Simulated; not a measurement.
# SiH2ClO (charge +1): geometry relaxation

System: SiH2ClO, charge +1.
Method: HF/STO-3G, UHF.

The geometry was optimised with HF/STO-3G. Figures and captions count atoms from 1; the log counts them from 0 in places.

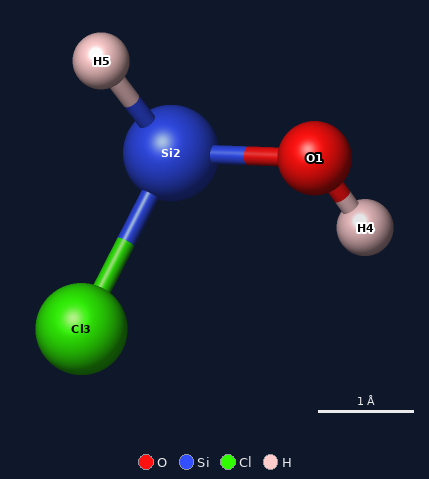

*The structure as given in the input (ball-and-stick view, seen on its broad side; atoms are numbered from 1 in the order of the input).*

Bond lengths as drawn: Cl–Si 2.11 Å, H–O 0.98 Å, H–Si 1.43 Å and O–Si 1.67 Å.

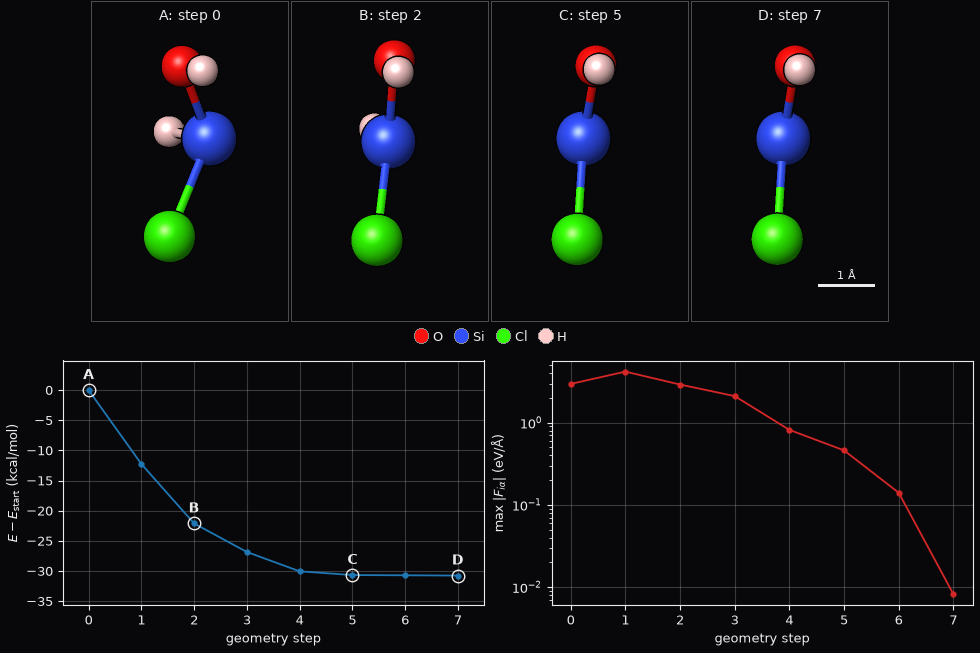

*Frames of the relaxation (ball-and-stick view, seen at an oblique angle) above the curves, on which the letters mark them (the first geometry is step 0 here and step 1 in the log).*

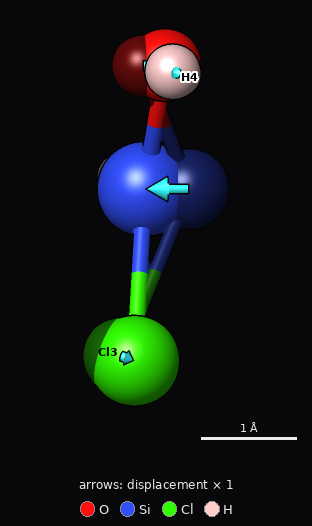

*Start (faint) and end (solid) with the displacements as teal arrows, at true length (ball-and-stick view, seen at an oblique angle). The two geometries are laid on each other by the best rigid fit.*

The energy falls by 30.7 kcal/mol in 7 geometry steps. Largest force component: 3 eV/Å at the start, 0.0082 eV/Å at the end. The largest move after the best rigid fit is that of Si2, 0.47 Å. Largest moves by element: Si 0.47 Å, O 0.24 Å, H 0.20 Å, Cl 0.15 Å. Among the contacts that change: O1–Si2 1.669 → 1.580 Å, Si2–Cl3 2.109 → 2.026 Å. Among the angles that change: Cl3–Si2–H5 106.1° → 122.3°, O1–Si2–H5 105.4° → 117.9°, O1–Si2–Cl3 107.8° → 119.8°. (Atoms are counted from 1 in the order of the input.)

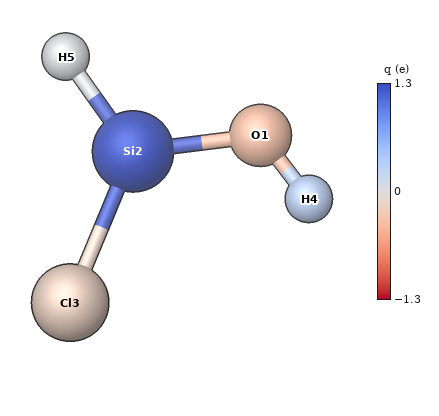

*Mulliken charges, as the colour of each atom (ball-and-stick view, seen on its broad side; atoms are numbered from 1 in the order of the input).*

By element: O −0.39, Si +1.23, Cl −0.16 and H +0.03 to +0.30 e.

These pictures come from the run below.

Input file:
```yaml
basis:
  gaussian: {orbitals: STO-3G}
crystal:
  periodic: [false, false, false]
  atoms:
    - {symbol: O, position_ang: [-0.790791, -0.474050, -0.850896]}
    - {symbol: Si, position_ang: [-0.174085, 0.431525, 0.407948]}
    - {symbol: Cl, position_ang: [1.566975, -0.532886, 1.104267]}
    - {symbol: H, position_ang: [-1.009588, -1.381306, -0.537069]}
    - {symbol: H, position_ang: [0.263655, 1.658806, -0.186706]}
total_charge: 1
magnetization: {spin_polarized: true}
hamiltonian: {xc: hf}
relax: {}
```

Command:
```bash
dft run job.yaml --threads 1 --pin off --max-ram 2610MiB --events-out events.jsonl --progress --plain --runs-dir runs
```

Output:
```
The last accepted step is kept in runs//last_step.txt (removed where the run ends without a failure and the disk answers)
Functional definition: HF
  name "HF"
  exchange = exact_x
  correlation = 0
321 factors; integrals over basis functions are off by at most 1.2e-5 eV
mean field evaluation 1: about -22170.4147 eV, gradient 2.5e1 eV
mean field evaluation 2: about -22170.4428 eV, gradient 2.5e1 eV
mean field evaluation 4: about -22176.1592 eV, gradient 2.0e0 eV
mean field evaluation 8: about -22176.2177 eV, gradient 2.8e-4 eV
mean field evaluation 16: about -22176.3211 eV, gradient 3.2e-3 eV
mean field evaluation 32: about -22176.2796 eV, gradient 7.0e-4 eV
mean field evaluation 64: about -22176.0954 eV, gradient 1.1e0 eV
mean field evaluation 96: about -22175.7384 eV, gradient 1.5e0 eV
mean field evaluation 128: about -22172.3610 eV, gradient 1.2e1 eV
mean field -22176.31942918 eV, -814.9647073733 hartree, gradient 1.9e-5 eV, S^2 0.526058; 4 other end points of the search recorded, 0 dependent functions left out
the calculation of the forces begins
reference -22176.31942918 eV, -814.9647073733 hartree; 20, 20 occupied and 5, 5 virtual orbitals, 321 factors
relax step   1: F+E_penalty+E_count = -22176.31942918 eV  Δ(F+E_penalty+E_count) = +0.000e0 eV  max|allowed force component| = 2.963e0 eV/Å  Δτ_max = 0.0000 Å  (255 SCF iters, accepted)
these checks for a lower state are left out or cut short: starts, cluster_reference, orbital_swaps, neighbouring_geometries, increment
321 factors; integrals over basis functions are off by at most 1.0e-5 eV
mean field -22176.85053401 eV, -814.9842251157 hartree, gradient 2.6e-5 eV, S^2 0.000000; 0 other end points of the search recorded, 0 dependent functions left out
the calculation of the forces begins
reference -22176.85053401 eV, -814.9842251157 hartree; 20, 20 occupied and 5, 5 virtual orbitals, 321 factors
relax step   2: F+E_penalty+E_count = -22176.85053401 eV  Δ(F+E_penalty+E_count) = -5.311e-1 eV  max|allowed force component| = 4.184e0 eV/Å  Δτ_max = 0.1948 Å  (64 SCF iters, accepted)
these checks for a lower state are left out or cut short: starts, cluster_reference, orbital_swaps, neighbouring_geometries, increment
321 factors; integrals over basis functions are off by at most 1.2e-5 eV
mean field evaluation 160: about -22177.2783 eV, gradient 8.6e-5 eV
mean field -22177.27825501 eV, -814.9999435723 hartree, gradient 9.8e-6 eV, S^2 0.000000; 0 other end points of the search recorded, 0 dependent functions left out
the calculation of the forces begins
reference -22177.27825501 eV, -814.9999435723 hartree; 20, 20 occupied and 5, 5 virtual orbitals, 321 factors
relax step   3: F+E_penalty+E_count = -22177.27825501 eV  Δ(F+E_penalty+E_count) = -4.277e-1 eV  max|allowed force component| = 2.915e0 eV/Å  Δτ_max = 0.1949 Å  (35 SCF iters, accepted)
these checks for a lower state are left out or cut short: starts, cluster_reference, orbital_swaps, neighbouring_geometries, increment
321 factors; integrals over basis functions are off by at most 1.1e-5 eV
mean field -22177.48317568 eV, -815.0074742683 hartree, gradient 2.0e-5 eV, S^2 0.000000; 0 other end points of the search recorded, 0 dependent functions left out
the calculation of the forces begins
reference -22177.48317568 eV, -815.0074742683 hartree; 20, 20 occupied and 5, 5 virtual orbitals, 321 factors
relax step   4: F+E_penalty+E_count = -22177.48317568 eV  Δ(F+E_penalty+E_count) = -2.049e-1 eV  max|allowed force component| = 2.109e0 eV/Å  Δτ_max = 0.1087 Å  (34 SCF iters, accepted)
these checks for a lower state are left out or cut short: starts, cluster_reference, orbital_swaps, neighbouring_geometries, increment
321 factors; integrals over basis functions are off by at most 1.2e-5 eV
mean field -22177.62214637 eV, -815.0125813469 hartree, gradient 1.5e-5 eV, S^2 0.000000; 0 other end points of the search recorded, 0 dependent functions left out
the calculation of the forces begins
reference -22177.62214637 eV, -815.0125813469 hartree; 20, 20 occupied and 5, 5 virtual orbitals, 321 factors
relax step   5: F+E_penalty+E_count = -22177.62214637 eV  Δ(F+E_penalty+E_count) = -1.390e-1 eV  max|allowed force component| = 8.190e-1 eV/Å  Δτ_max = 0.0435 Å  (34 SCF iters, accepted)
these checks for a lower state are left out or cut short: starts, cluster_reference, orbital_swaps, neighbouring_geometries, increment
321 factors; integrals over basis functions are off by at most 1.2e-5 eV
mean field -22177.64909311 eV, -815.0135716214 hartree, gradient 1.3e-5 eV, S^2 0.000000; 0 other end points of the search recorded, 0 dependent functions left out
the calculation of the forces begins
reference -22177.64909311 eV, -815.0135716214 hartree; 20, 20 occupied and 5, 5 virtual orbitals, 321 factors
relax step   6: F+E_penalty+E_count = -22177.64909311 eV  Δ(F+E_penalty+E_count) = -2.695e-2 eV  max|allowed force component| = 4.612e-1 eV/Å  Δτ_max = 0.0476 Å  (33 SCF iters, accepted)
these checks for a lower state are left out or cut short: starts, cluster_reference, orbital_swaps, neighbouring_geometries, increment
321 factors; integrals over basis functions are off by at most 1.2e-5 eV
mean field evaluation 192: about -22177.6507 eV, gradient 1.2e-4 eV
mean field -22177.65071344 eV, -815.0136311673 hartree, gradient 1.3e-5 eV, S^2 0.000000; 0 other end points of the search recorded, 0 dependent functions left out
the calculation of the forces begins
reference -22177.65071344 eV, -815.0136311673 hartree; 20, 20 occupied and 5, 5 virtual orbitals, 321 factors
relax step   7: F+E_penalty+E_count = -22177.65071344 eV  Δ(F+E_penalty+E_count) = -1.620e-3 eV  max|allowed force component| = 1.409e-1 eV/Å  Δτ_max = 0.0350 Å  (26 SCF iters, accepted)
these checks for a lower state are left out or cut short: starts, cluster_reference, orbital_swaps, neighbouring_geometries, increment
321 factors; integrals over basis functions are off by at most 1.2e-5 eV
mean field -22177.65268120 eV, -815.0137034811 hartree, gradient 1.2e-5 eV, S^2 0.000000; 0 other end points of the search recorded, 0 dependent functions left out
the calculation of the forces begins
reference -22177.65268120 eV, -815.0137034811 hartree; 20, 20 occupied and 5, 5 virtual orbitals, 321 factors
relax step   8: F+E_penalty+E_count = -22177.65268120 eV  Δ(F+E_penalty+E_count) = -1.968e-3 eV  max|allowed force component| = 8.237e-3 eV/Å  Δτ_max = 0.0218 Å  (26 SCF iters, accepted)
321 factors; integrals over basis functions are off by at most 1.2e-5 eV
mean field -22177.65268120 eV, -815.0137034811 hartree, gradient 1.2e-5 eV, S^2 0.000000; 1 other end points of the search recorded, 0 dependent functions left out
the calculation of the forces begins
reference -22177.65268120 eV, -815.0137034811 hartree; 20, 20 occupied and 5, 5 virtual orbitals, 321 factors
Total energy: -22177.65268120 eV, -815.0137034811 hartree
Atom 0 at    -0.954768    -0.462387    -0.690334 Å, force     0.003873    -0.002054     0.005791 eV/Å
Atom 1 at     0.146473     0.375815     0.072808 Å, force     0.001873    -0.004282     0.002605 eV/Å
Atom 2 at     1.500442    -0.571224     1.245327 Å, force    -0.008237     0.001351    -0.006396 eV/Å
Atom 3 at    -0.980538    -1.440798    -0.592865 Å, force     0.001122    -0.000330    -0.001266 eV/Å
Atom 4 at     0.144557     1.800682    -0.097392 Å, force     0.001369     0.005315    -0.000735 eV/Å
Dipole moment:    -0.498216     0.352421    -0.431327 e Å
```

Trajectory as extended XYZ (Å, eV, eV/Å), 8 frames, from step=1 to step=8:
```
5
Properties=species:S:1:pos:R:3:forces:R:3 step=1 energy=-22176.31943
O    -0.7908   -0.4741   -0.8509   -0.6967   0.3294   0.5940
Si   -0.1741    0.4315    0.4079    2.9635   0.3420  -0.3268
Cl    1.5670   -0.5329    1.1043   -1.5132   0.3645   0.0291
H    -1.0096   -1.3813   -0.5371   -0.2592  -1.5514  -0.6343
H     0.2637    1.6588   -0.1867   -0.4944   0.5155   0.3380
5
Properties=species:S:1:pos:R:3:forces:R:3 step=2 energy=-22176.85053
O    -0.9577   -0.4464   -0.7967    1.8369  -0.8036   3.5462
Si    0.0020    0.4399    0.3249   -0.8231  -2.0851  -4.1844
Cl    1.5354   -0.6059    1.1893   -0.5878   0.3535   0.2598
H    -0.9324   -1.4636   -0.5770   -0.1709   2.5123  -0.5668
H     0.2089    1.7780   -0.2029   -0.2551   0.0229   0.9452
5
Properties=species:S:1:pos:R:3:forces:R:3 step=3 energy=-22177.27826
O    -1.0136   -0.4681   -0.7627    2.6213   0.7084   2.5360
Si    0.1233    0.4042    0.1767   -2.2513  -1.1500  -2.9151
Cl    1.5196   -0.6145    1.2487   -0.2459   0.2158   0.0087
H    -0.9369   -1.4582   -0.5776   -0.1874   1.0005  -0.2281
H     0.1637    1.8387   -0.1475    0.0633  -0.7747   0.5985
5
Properties=species:S:1:pos:R:3:forces:R:3 step=4 energy=-22177.48318
O    -1.0177   -0.4794   -0.7340    1.9559   1.0856   1.4851
Si    0.1447    0.3741    0.1112   -2.1087  -1.6411  -1.7765
Cl    1.5374   -0.5089    1.2671    0.1010  -0.2657   0.1713
H    -1.0083   -1.4715   -0.6297    0.1787   0.5634   0.1356
H     0.2001    1.7878   -0.0772   -0.1268   0.2578  -0.0155
5
Properties=species:S:1:pos:R:3:forces:R:3 step=5 energy=-22177.62215
O    -0.9888   -0.4622   -0.7217    0.8190  -0.1908   0.6750
Si    0.1484    0.3586    0.0707   -0.6822  -0.1052  -0.4830
Cl    1.5206   -0.5335    1.2602   -0.0381  -0.1646  -0.0182
H    -0.9926   -1.4500   -0.5978   -0.0456   0.5444  -0.1205
H     0.1686    1.7892   -0.0739   -0.0531  -0.0839  -0.0534
5
Properties=species:S:1:pos:R:3:forces:R:3 step=6 energy=-22177.64909
O    -0.9643   -0.4668   -0.6812    0.1970   0.1800   0.0815
Si    0.1443    0.3822    0.0744   -0.1148  -0.4612  -0.0496
Cl    1.5024   -0.5687    1.2487   -0.1045   0.0792  -0.0947
H    -0.9803   -1.4492   -0.6061    0.0619   0.1301   0.0780
H     0.1540    1.8046   -0.0982   -0.0395   0.0719  -0.0153
5
Properties=species:S:1:pos:R:3:forces:R:3 step=7 energy=-22177.65071
O    -0.9426   -0.4626   -0.7084   -0.0928  -0.1409   0.0442
Si    0.1473    0.3719    0.0708    0.0868   0.1291   0.0535
Cl    1.5050   -0.5680    1.2449   -0.0266  -0.0125  -0.0056
H    -0.9927   -1.4372   -0.5795    0.0151   0.0321  -0.0737
H     0.1393    1.7981   -0.0902    0.0175  -0.0077  -0.0184
5
Properties=species:S:1:pos:R:3:forces:R:3 step=8 energy=-22177.65268
O    -0.9548   -0.4624   -0.6903    0.0039  -0.0021   0.0058
Si    0.1465    0.3758    0.0728    0.0019  -0.0043   0.0026
Cl    1.5004   -0.5712    1.2453   -0.0082   0.0014  -0.0064
H    -0.9805   -1.4408   -0.5929    0.0011  -0.0003  -0.0013
H     0.1446    1.8007   -0.0974    0.0014   0.0053  -0.0007
```

Results in brief:

```csv
quantity,value
outcome,converged
total energy,−815.013703 hartree
basis functions,25
largest force,0.011 eV/Å
SCF solution under orbital rotations,stable
hardware,"1 thread of Intel Xeon @ 2.90GHz (Ice Lake), 16 GiB of memory available, shared host"
wall time,4.2 s
peak memory,0.12 GiB
```
